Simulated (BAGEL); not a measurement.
# CH6SeSi (SMILES C[Se][SiH3]): HF/STO-3G (density fitting with qzvpp-jkfit)

What is the electronic atomisation energy of CH6SeSi at HF/STO-3G (density fitting with qzvpp-jkfit)? 

Program for the calculation: BAGEL 1.2.2.

12 further runs of the same task are left out: 12 set aside as unsound or not needed.

## (1) The molecule

CH6SeSi has 9 atoms, charge 0, and is taken as a singlet. SMILES: `C[Se][SiH3]`. The coordinates come from a PBE0-D4/def2-TZVP relaxation.

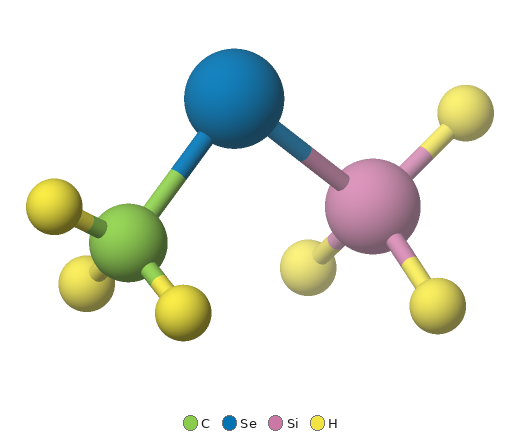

The structure, seen from a chosen angle (carbon green, selenium blue, silicon pink, hydrogen yellow).

## (2) The energy at HF/STO-3G (density fitting with qzvpp-jkfit)

File input.json:

```json
{ "bagel": [

{
  "title": "molecule",
  "basis": "sto-3g",
  "df_basis": "qzvpp-jkfit",
  "angstrom": true,
  "geometry": [
    { "atom": "C", "xyz": [   -0.668100,    0.984200,   -1.065900 ] },
    { "atom": "Se", "xyz": [    1.178300,    0.439400,   -0.707400 ] },
    { "atom": "Si", "xyz": [    0.707700,   -0.956900,    1.014600 ] },
    { "atom": "H", "xyz": [   -1.267600,    0.121600,   -1.350400 ] },
    { "atom": "H", "xyz": [   -0.625200,    1.687600,   -1.895400 ] },
    { "atom": "H", "xyz": [   -1.092900,    1.476200,   -0.193100 ] },
    { "atom": "H", "xyz": [    2.004900,   -1.515500,    1.468900 ] },
    { "atom": "H", "xyz": [   -0.196600,   -2.055300,    0.581100 ] },
    { "atom": "H", "xyz": [    0.048100,   -0.227500,    2.130400 ] }
  ]
},
{
  "title": "hf"
},
{
  "title": "print",
  "file": "orbitals.molden",
  "orbitals": true
}

]}
```

The run is started by

```sh
$ BAGEL_NUM_THREADS=1 BAGEL input.json > input.out
```

Log:

```text
* using 1 threads per process

  ===============================================================
  ===============================================================

  *** Geometry ***

  { "atom" : "C", "xyz" : [     -1.262526,      1.859868,     -2.014259 ] },
  { "atom" : "Se", "xyz" : [      2.226664,      0.830346,     -1.336792 ] },
  { "atom" : "Si", "xyz" : [      1.337359,     -1.808279,      1.917316 ] },
  { "atom" : "H", "xyz" : [     -2.395417,      0.229791,     -2.551886 ] },
  { "atom" : "H", "xyz" : [     -1.181457,      3.189102,     -3.581787 ] },
  { "atom" : "H", "xyz" : [     -2.065282,      2.789614,     -0.364906 ] },
  { "atom" : "H", "xyz" : [      3.788712,     -2.863880,      2.775819 ] },
  { "atom" : "H", "xyz" : [     -0.371520,     -3.883954,      1.098120 ] },
  { "atom" : "H", "xyz" : [      0.090896,     -0.429913,      4.025873 ] },

  Number of auxiliary basis functions:      577

  Since a DF basis is specified, we compute 2- and 3-index integrals:
    o Being stored without compression. Storage requirement is 0.007 GB

  Number of basis functions:       38
  Number of electrons      :       60

    * METHOD: MOLECULE                             0.45

  *** RHF ***

  === Nuclear Repulsion ===
   254.3932996856

      * DIIS with orbital gradients will be used.

  === RHF iteration (sto-3g) ===
      0      -2700.03859432          0.00825574           0.07
      1      -2700.08273521          0.00214069           0.06
      2      -2700.08503847          0.00045263           0.06
      3      -2700.08520024          0.00006888           0.07
      4      -2700.08520355          0.00000920           0.06
      5      -2700.08520364          0.00000216           0.06
      6      -2700.08520365          0.00000022           0.06
      7      -2700.08520365          0.00000003           0.07
      8      -2700.08520365          0.00000000           0.06
    * SCF iteration converged.

    * Permanent dipole moment:
           (    0.579182,     0.245529,    -0.379520) a.u.

    * METHOD: HF                                   0.81

    * METHOD: PRINT                                0.01

  ===============================================================
```

Run time: 1.4 s. Hardware: 1 thread of Arm Neoverse N1, shared host.

## (3) The C atom

File input.json:

```json
{ "bagel" : [

{
  "title" : "molecule",
  "basis" : "sto-3g",
  "df_basis" : "qzvpp-jkfit",
  "angstrom" : true,
  "geometry" : [
    { "atom" : "C", "xyz" : [       0.000000,       0.000000,       0.000000 ] }
  ]
},

{ "title" : "uhf", "nopen" : 2 },

{ "title" : "print", "file" : "orbitals.molden", "orbitals" : true }

]}
```

Run the same way, it converges to -37.19852 Eh (log not shown).

## (4) The H atom at the same level

File job.json:

```json
{ "bagel" : [

{
  "title" : "molecule",
  "basis" : "sto-3g",
  "df_basis" : "qzvpp-jkfit",
  "angstrom" : true,
  "geometry" : [
    { "atom" : "H", "xyz" : [       0.000000,       0.000000,       0.000000 ] }
  ]
},

{ "title" : "uhf", "nopen" : 1 },

{ "title" : "print", "file" : "orbitals.molden", "orbitals" : true }

]}
```

Run the same way, it converges to -0.46658 Eh (log not shown).

## (5) The Se atom, same level

File input.json:

```json
{ "bagel" : [

{
  "title" : "molecule",
  "basis" : "sto-3g",
  "df_basis" : "qzvpp-jkfit",
  "angstrom" : "true",
  "geometry" : [
    { "atom" : "Se", "xyz" : [       0.000000,       0.000000,       0.000000 ] }
  ]
},

{
  "title" : "uhf",
  "nopen" : 2
},

{
  "title" : "print",
  "file" : "orbitals.molden",
  "orbitals" : "true"
}

]}
```

The run is started by

```sh
$ BAGEL_NUM_THREADS=1 BAGEL input.json > input.out
```

Log:

```text
* using 1 threads per process

  ===============================================================
  ===============================================================

  *** Geometry ***

  { "atom" : "Se", "xyz" : [      0.000000,      0.000000,      0.000000 ] },

  Number of auxiliary basis functions:      266

  Since a DF basis is specified, we compute 2- and 3-index integrals:
    o Being stored without compression. Storage requirement is 0.001 GB

  Number of basis functions:       18
  Number of electrons      :       34

    * METHOD: MOLECULE                             0.06

  *** Open-shell HF ***

  === Nuclear Repulsion ===
     0.0000000000

      * DIIS with orbital gradients will be used.

  === UHF iteration (sto-3g) ===
      0      -2373.52738695          0.00115057           0.01
      1      -2373.52739892          0.00009886           0.01
      2      -2373.52739900          0.00000834           0.01
      3      -2373.52739900          0.00000000           0.01
    * SCF iteration converged.

    * S^2 (UHF) is 2.0000

    * Permanent dipole moment:
           (    0.000000,     0.000000,    -0.000000) a.u.

    * METHOD: UHF                                  0.11

    * METHOD: PRINT                                0.00

  ===============================================================
```

Run time: 0.32 s. Hardware: 1 thread of Arm Neoverse N1, shared host.

## (6) The Si atom, same level

File calc.json:

```json
{ "bagel" : [

{
  "title" : "molecule",
  "basis" : "sto-3g",
  "df_basis" : "qzvpp-jkfit",
  "angstrom" : true,
  "geometry" : [
    { "atom" : "Si", "xyz" : [    0.000000,    0.000000,    0.000000 ] }
  ]
},
{
  "title" : "uhf",
  "nopen" : 2
},
{
  "title" : "print",
  "file" : "orbitals.molden",
  "orbitals" : true
}

]}
```

The run is started by

```sh
$ BAGEL_NUM_THREADS=1 BAGEL calc.json > calc.out
```

Log:

```text
* using 1 threads per process

  ===============================================================
  ===============================================================

  *** Geometry ***

  { "atom" : "Si", "xyz" : [      0.000000,      0.000000,      0.000000 ] },

  Number of auxiliary basis functions:      128

  Since a DF basis is specified, we compute 2- and 3-index integrals:
    o Being stored without compression. Storage requirement is 0.000 GB

  Number of basis functions:        9
  Number of electrons      :       14

    * METHOD: MOLECULE                             0.03

  *** Open-shell HF ***

  === Nuclear Repulsion ===
     0.0000000000

      * DIIS with orbital gradients will be used.

  === UHF iteration (sto-3g) ===
      0       -285.46639827          0.00666438           0.00
      1       -285.46647031          0.00069007           0.00
      2       -285.46647119          0.00008640           0.00
      3       -285.46647121          0.00000286           0.00
      4       -285.46647121          0.00000000           0.00
    * SCF iteration converged.

    * S^2 (UHF) is 2.0000

    * Permanent dipole moment:
           (   -0.000000,     0.000000,     0.000000) a.u.

    * METHOD: UHF                                  0.03

    * METHOD: PRINT                                0.00

  ===============================================================
```

Run time: 0.2 s. Hardware: 1 thread of Arm Neoverse N1, shared host.

## (7) Results

At HF/STO-3G (density fitting with qzvpp-jkfit):

| quantity | value |
| --- | --- |
| molecule: total energy | -2700.08520 Eh |
| molecule: dipole moment | 1.87 D |
| molecule: HOMO energy | -6.68 eV |
| molecule: LUMO energy | 9.50 eV |
| molecule: HOMO–LUMO gap | 16.19 eV |
| C atom: total energy | -37.19852 Eh |
| C atom: dipole moment | 0.00 D |
| C atom: ⟨S²⟩ | 2.000 |
| H atom: total energy | -0.46658 Eh |
| H atom: dipole moment | 0.00 D |
| H atom: ⟨S²⟩ | 0.750 |
| Se atom: total energy | -2373.52740 Eh |
| Se atom: dipole moment | 0.00 D |
| Se atom: ⟨S²⟩ | 2.000 |
| Si atom: total energy | -285.46647 Eh |
| Si atom: dipole moment | 0.00 D |
| Si atom: ⟨S²⟩ | 2.000 |
| electronic atomisation energy | 29.751 eV |

Taking the molecule apart into free atoms costs 29.75 eV (686 kcal/mol), before zero-point energy and without spin-orbit coupling. Hartree–Fock lacks the correlation of the bonding pairs, which as a rule makes this value much too low; in minimal bases other errors can mask that. In a minimal basis such a difference can be off by several eV, whatever the method.
